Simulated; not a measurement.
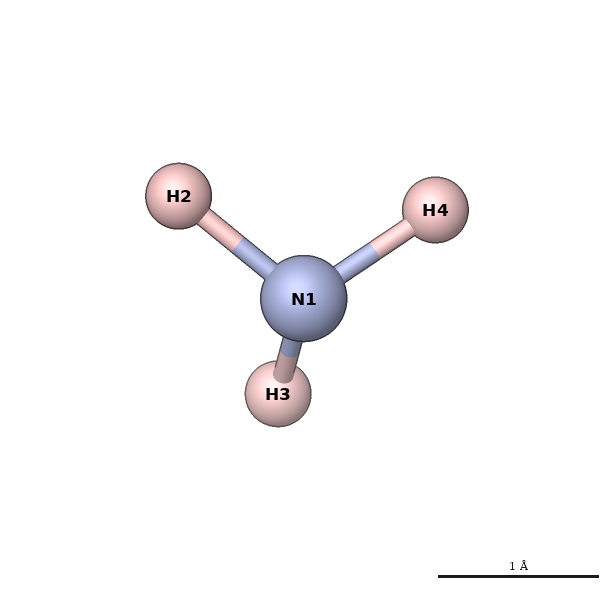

Atoms carry their numbers in the input. Computed geometry: PBE0-D4/def2-TZVP optimisation.

Give the bond lengths.

```tsv
bond	length (Å)
N1–H2	1.013
N1–H3	1.013
N1–H4	1.013
```

Timing: the PBE0-D4/def2-TZVP relaxation behind this (4 atoms in its input) took 0.6 s on 4 threads of Arm Neoverse V2. The host was shared with other jobs. The program was a development build.
